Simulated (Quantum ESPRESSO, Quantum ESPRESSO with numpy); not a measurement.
# What limits the mobility in GeBr2 (invented, CdI2 type), part 2 of 2

Aim: how strongly do carriers in GeBr2 (invented, CdI2 type) couple to the lattice, and what mobility can be expected? The cell was relaxed beforehand at this level; its volume lies 1.1 % over that of the starting entry.

Quantum ESPRESSO 7.5; DFT LDA, scalar-relativistic, plane waves, PseudoDojo norm-conserving pseudopotentials.

So far. Step 3 (Effective masses): The refined gap is 1.853 eV, within a few meV of the value on the ground-state mesh. Step 4 (Deformation potentials): One per cent more volume, by uniform scaling, moves the gap of 1.85 eV by +25 meV.

## Step 9: Polaron and mobility models

The masses and dielectric data now enter closed formulas: Feynman's polaron for polar coupling, and, with the potentials and the stiffness, relaxation times for acoustic, polar and impurity scattering.

This step: DFT LDA, scalar-relativistic, plane waves, PseudoDojo norm-conserving pseudopotentials (Quantum ESPRESSO with numpy post-processing).

This step gave:

```yaml
electron_hydrogenic_level: 4.26 meV, effective-mass donor or acceptor, conductivity mass and static constant
electron_bohr_radius: 53.5 Å
hole_hydrogenic_level: 15.9 meV, effective-mass donor or acceptor, conductivity mass and static constant
hole_bohr_radius: 14.4 Å
wannier_exciton_binding: 77.7, 3.36 meV, with eps_inf and with eps_static
```

Parabolic valleys; elastic rates added, polar scattering with in-scattering (Rode's ladder). Electrons at 300 K, model:

| n = N_ionised (cm^-3) | mobility (cm²/Vs) | \|S\| (uV/K) | conductivity (S/cm) | power factor (uW/cm K²) |
| --- | --- | --- | --- | --- |
| 1.00e15 | 76.7 | 951 | 0.0123 | 0.0111 |
| 1.00e16 | 76.6 | 753 | 0.123 | 0.0695 |
| 1.00e17 | 76.2 | 555 | 1.22 | 0.376 |
| 1.00e18 | 74.1 | 362 | 11.9 | 1.56 |
| 1.00e19 | 74.2 | 187 | 119 | 4.17 |
| 1.00e20 | 111 | 57 | 1770 | 5.83 |

Isotropic Froehlich model, one effective LO mode; binding, v, w, mass and radius near 0 K, while the mobility takes v and w at 300 K. Polarons, by row:

| carrier | Froehlich alpha | alpha hw (meV) | Feynman binding energy (meV) | v | w | model mass v²/w² (band masses) | radius (Å) | Hellwarth mobility at 300 K (cm²/Vs) |
| --- | --- | --- | --- | --- | --- | --- | --- | --- |
| electron | 1.7 | 43.5 | 44.7 | 3.15 | 2.71 | 1.35 | 38.3 | 52.1 |
| hole | 3.91 | 99.7 | 106 | 3.61 | 2.33 | 2.4 | 10.4 | 3.78 |

300 K, model. The mobility, electron, mobility by carriers:

| carriers (cm^-3) | mobility, electron, mobility (cm²/Vs) |
| --- | --- |
| 1.0e15 | 76.7 |
| 1.0e16 | 76.6 |
| 1.0e17 | 76.2 |
| 1.0e18 | 74.1 |
| 1.0e19 | 74.2 |
| 1.0e20 | 111 |

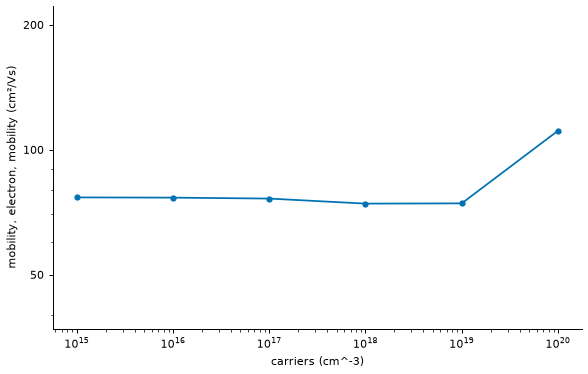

Mobility, electron, mobility against carriers.

Models at n = N_ionised = 1e16 cm^-3; no intervalley or optical deformation scattering. The electron mobility by temperature; values in cm²/Vs:

| temperature (K) | Hellwarth polaron | acoustic | polar optical | impurity | total |
| --- | --- | --- | --- | --- | --- |
| 100 | 224 | 32400 | 811 | 99800 | 767 |
| 150 | 107 | 17700 | 250 | 1.6e5 | 244 |
| 200 | 74.8 | 11500 | 137 | 2.3e5 | 135 |
| 300 | 52.1 | 6250 | 77.7 | 3.9e5 | 76.6 |
| 400 | 42.9 | 4060 | 59.7 | 5.6e5 | 58.6 |
| 500 | 37.7 | 2900 | 50.9 | 7.4e5 | 49.8 |
| 700 | 31.6 | 1750 | 41.8 | 1.2e6 | 40.4 |

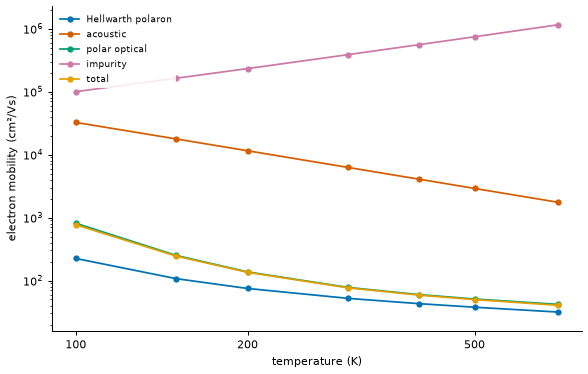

Electron mobility against temperature.

Models at n = N_ionised = 1e16 cm^-3; no intervalley or optical deformation scattering. Hole mobility, Hellwarth polaron against temperature:

| temperature (K) | hole mobility, Hellwarth polaron (cm²/Vs) |
| --- | --- |
| 100 | 14.4 |
| 150 | 6.94 |
| 200 | 5.02 |
| 300 | 3.78 |
| 400 | 3.3 |
| 500 | 3.04 |
| 700 | 2.71 |

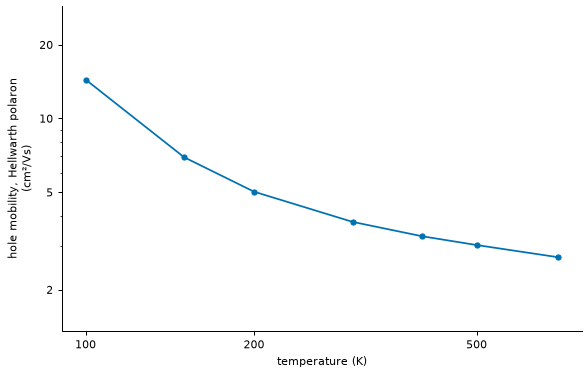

Hole mobility, Hellwarth polaron against temperature.

Formulas: α = (e²/4πε₀ħ)(1/ε∞ − 1/ε₀)√(m/2ħω) with the density-of-states mass of one valley; Feynman's variational v and w at temperature (Ōsaka), with Hellwarth's mobility on the conductivity mass; acoustic rate ∝ D² kT g(E)/C; Brooks–Herring impurities; elastic rates added at each energy, and the polar term solved with its in-scattering on Rode's ladder of energies E ± ħω; hydrogenic level 13.6 eV · m/ε₀² on the conductivity mass. The relaxation-time rows were computed again from the same inputs, since a first pass had left out the in-scattering and read low.

The models took:

| Property | Result |
| --- | --- |
| masses from | DFT LDA, scalar-relativistic, plane waves, PseudoDojo norm-conserving pseudopotentials  |
| coupling from | DFT LDA, scalar-relativistic, plane waves, PseudoDojo norm-conserving pseudopotentials  |
| ε∞ | 6.564  |
| ε static | 31.57  |
| LO energy | 25.53 meV, effective (Hellwarth-Biaggio B) |
| longitudinal modulus | 43.1 GPa |
| potential reference | deepest semicore band  |
| electron DOS mass | 0.374 m_e, one valley and band |
| electron conductivity mass | 0.312 m_e |
| electron valleys or bands | 1  |
| electron deformation potential | 2.43 eV (0.5 at least) |
| hole DOS mass | 1.96 m_e, one valley and band |
| hole conductivity mass | 1.16 m_e |
| hole valleys or bands | 1  |

## Step 10: Outcome

* electron polaron: α = 1.7, binding 44.7 meV, Hellwarth mobility (polar modes) 52.1 cm²/Vs at 300 K
* hole polaron: α = 3.91, binding 106 meV, Hellwarth mobility (polar modes) 3.78 cm²/Vs at 300 K
* electron mobility, model, 300 K, 1e17 cm⁻³: 76.2 cm²/Vs
* electron hydrogenic level: 4.26 meV, effective-mass donor or acceptor, conductivity mass and static constant
* electron bohr radius: 53.5 Å
* hole hydrogenic level: 15.9 meV, effective-mass donor or acceptor, conductivity mass and static constant
* hole bohr radius: 14.4 Å
* Wannier exciton binding: 77.7, 3.36 meV, with eps_inf and with eps_static

The relaxation-time mobilities include in-scattering, computed again from the inputs after a first pass without it. Both carriers couple with intermediate strength, and form large polarons of raised mass. No relaxation-time mobility is given for the hole: its polar coupling is too strong for a scattering picture. The continuum model cannot tell whether a carrier traps itself on a few atoms, as holes do in many halides and oxides. Two models stand side by side: the polaron model dresses the carrier and counts polar modes alone, while the relaxation-time model keeps the bare mass and adds acoustic and impurity scattering, so their mobilities need not agree. Hellwarth's formula also reads low where kT is well under the phonon energy, by about 3kT/2ħω. For electrons at 300 K and 1e16 cm⁻³ the polar optical scattering limits the model's mobility. The pressure coefficient in the table follows from the strain along each axis, since pressure strains this cell unevenly. The masses differ strongly by direction, which one averaged mobility hides. These are closed-form models on parabolic, isotropic bands, good for trends. They leave out intervalley, optical deformation and piezoelectric scattering, so where polar coupling is weak the mobilities can be several times too high, for holes up to ten times. Semilocal functionals usually give gaps that are too small, and light masses that are too light along with them. Spin–orbit coupling is left out, which can shift and split bands of the heavier elements. The structure was built on a prototype and is not known to exist; its stability against other structures was not tested. Below cubic symmetry pressure strains the axes unequally, so the pressure coefficient is built from the potentials along the axes and differs from −a/B.

Wall times in the study that this comes from, which may hold more runs than are used here (LDA, GeBr2, 3 atoms, cutoff 78 Ry), on shared hosts:

| program | run | k-mesh | hardware | runs | wall time |
| --- | --- | --- | --- | --- | --- |
| Quantum ESPRESSO's pw.x | SCF | 9×9×4 | 4 MPI ranks of Arm Neoverse V2 | 1 | 24 s |
| Quantum ESPRESSO's pw.x | bands at fixed density | – | 4 MPI ranks of Arm Neoverse V2 | 1 | 80 s |
| Quantum ESPRESSO's ph.x | phonons by linear response | 9×9×4 | 4 MPI ranks of Arm Neoverse V2 | 1 | 11 min |
| Quantum ESPRESSO's dynmat.x | zone-centre modes, IR and Raman | 9×9×4 | 1 thread of Arm Neoverse V2 | 3 | 0.47 s each |

Each time is that of one step. Some steps read the files of earlier runs, which need not all be listed here.

[Launcher and loader lines and one remark on files are left out of these logs.]

[Logs are printed without paths, hosts, clocks, repeated set-up lines and the standing remarks that a program may print on its own settings, such as how far it seeks lower states.]

[Hosts, paths, dates, database ids (printed as entryN), source tags and the programs' standing remarks are cut or masked in the printed files.]
